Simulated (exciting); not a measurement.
## Energy of Li₂Nb along an even scaling of the cell

System: Li₂Nb (P6/mmm, 3 atoms in the cell).
Method: Kohn-Sham DFT of a periodic cell, PBE, all-electron LAPW+lo, shipped species files, no spin polarisation (exciting sodium).

The 7 runs differ only in the geometry, by an even scaling of the cell at fixed fractional positions. The structure was built on a prototype by a generator; it need not be a known phase.

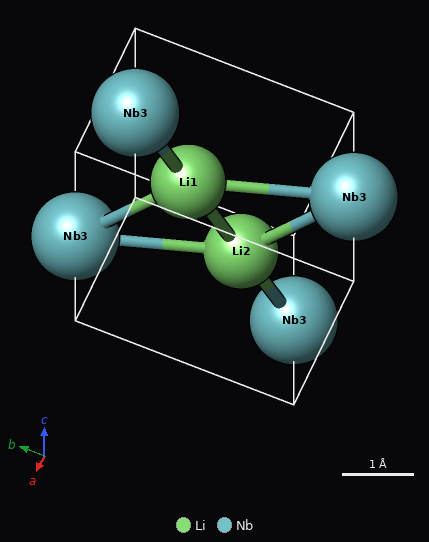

Figure 1. The structure of run 4 (ball-and-stick view of the cell of the calculation, seen at an oblique angle; atoms are numbered from 1 in the order of the input). An atom can appear more than once, as a periodic image.

## Input of run 4
```
<input>
  <title>Li2Nb</title>
  <structure speciespath="./" tshift="false">
    <crystal scale="1">
      <basevect>7.900037877418 0.000000000000 0.000000000000</basevect>
      <basevect>-3.950018948158 6.841633493290 0.000000000000</basevect>
      <basevect>0.000000000000 0.000000000000 5.050956324138</basevect>
    </crystal>
    <species speciesfile="Li.xml" rmt="1.7">
      <atom coord="0.333333330000 0.666666670000 0.500000000000"/>
      <atom coord="0.666666670000 0.333333330000 0.500000000000"/>
    </species>
    <species speciesfile="Nb.xml" rmt="2.3">
      <atom coord="0.000000000000 0.000000000000 0.500000000000"/>
    </species>
  </structure>
  <groundstate do="fromscratch" ngridk="7 7 10" rgkmax="7" gmaxvr="14" lmaxapw="10" lmaxmat="10" lmaxvr="8" xctype="GGA_PBE" stype="Fermi Dirac" swidth="0.00183747" nempty="16" ValenceRelativity="zora" epsengy="1e-05" epspot="1e-05" maxscl="60" tforce="true" outputlevel="normal"/>
</input>
```

Command:
```bash
OMP_NUM_THREADS=1 exciting_smp
```

Run 5 has the same physical settings and fractional positions; its lattice vectors (Å) are:
```
   4.208206    0.000000    0.000000
  -2.104103    3.644414    0.000000
   0.000000    0.000000    2.690552
```

## Results, with one run withheld

```csv
run,volume per atom (Å³),"free energy per atom, from the lowest run given (meV)"
1,12.676,178.23
2,12.945,140.26
3,13.215,105.92
4,13.485,74.97
5,13.755,?
6,14.024,22.21
7,14.294,0.00
```

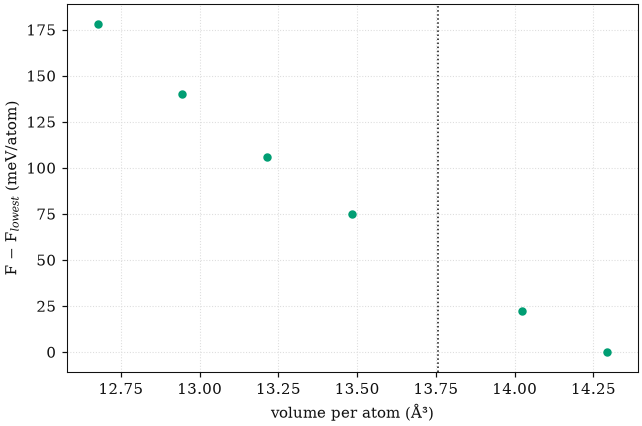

Figure 2. Free energy per atom of the runs given; the dotted line marks run 5.

Fit the runs given and predict run 5.

A cubic polynomial in V^(−2/3) (the Birch–Murnaghan form), fitted to the 6 runs given, misses them by at most 0.04 meV per atom. With x = V^(−2/3) − 0.17708 Å⁻², it reads F = 82.12 + 12686 x + 1.9399e+05 x² − 2.3729e+05 x³ (meV per atom). At run 5 it gives 47.10 meV per atom, and the run itself gives 47.14. The fit has no minimum inside this range.

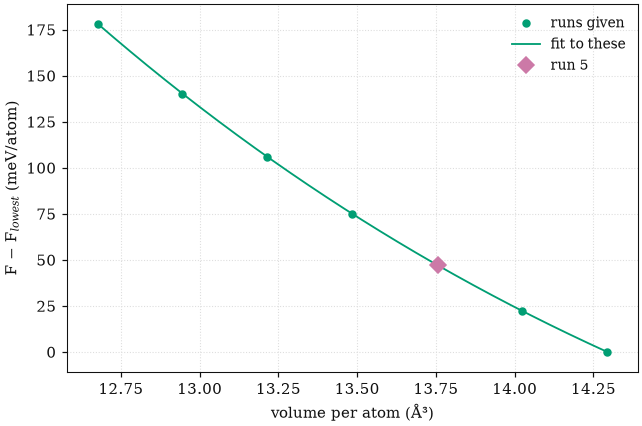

Figure 3. The fit and the withheld run.

## Some lines of the output (run 5)
```
[...]
 Absolute change in total energy   (target) :  0.146630E-03  ( 0.100000E-04)
 Total energy                               :     -3835.38616326
 Fermi energy                               :         0.23736943
 DOS at Fermi energy (states/Ha/cell)       :        63.07517041
 Absolute change in total energy   (target) :  0.125387E-03  ( 0.100000E-04)
 Total energy                               :     -3835.38617001
 Fermi energy                               :         0.23736940
 DOS at Fermi energy (states/Ha/cell)       :        63.07517646
 Absolute change in total energy   (target) :  0.674428E-05  ( 0.100000E-04)
 Total energy                               :     -3835.38616991
 DOS at Fermi energy (states/Ha/cell)       :        63.07518720
 Absolute change in total energy   (target) :  0.937030E-07  ( 0.100000E-04)
 Total energy                               :     -3835.38616977
 DOS at Fermi energy (states/Ha/cell)       :        63.07518752
```

Wall-clock times with 3 atoms in the input: PBE equation of state (6 runs), 2.1 to 3 min each; PBE single point, 2.6 min. They ran on one thread of Arm Neoverse V2. Each time covers all that its run computed. The hosts were shared with other jobs.
